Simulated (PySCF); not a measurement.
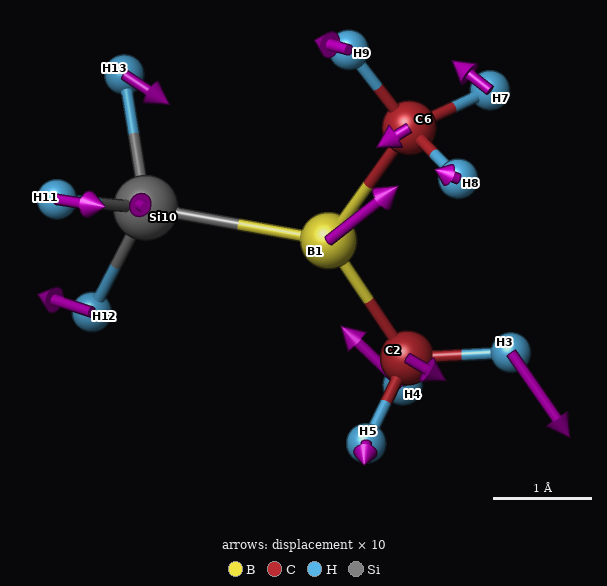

A relaxation of C2H9BSi. The starting structure is drawn; purple arrows show the displacements, 10 times their true length. The two geometries are superimposed by the best rigid fit.

A ball-and-stick model, seen at a tilt.

The start comes from GFN2-xTB. Its atoms were then displaced at random by about 0.03 Å.

All numbers below come from PBE0-D3(BJ)/def2-SVP geometry optimisation, gas phase (PySCF 2.14.0, density-fitted response routines). 

What happened in the run?

The atom that moves furthest after the best rigid fit is H3 (0.11 Å). By element the largest moves are H 0.11 Å, B 0.10 Å, C 0.05 Å, Si 0.03 Å. Near-neighbour distances that change, for instance: B1–C6 1.692 → 1.568 Å, B1–Si10 1.944 → 2.035 Å, B1–C2 1.503 → 1.567 Å, Si10–H13 1.564 → 1.502 Å. Among the angles between lasting bonds that change: C2–B1–Si10 126.0° → 120.8°, B1–Si10–H11 114.9° → 109.9°, H3–C2–H4 104.5° → 109.4°. After 5 geometry steps the energy has fallen by 9.33 kcal/mol. The run took 34 s on 1 thread of Arm Neoverse N1 (shared host).
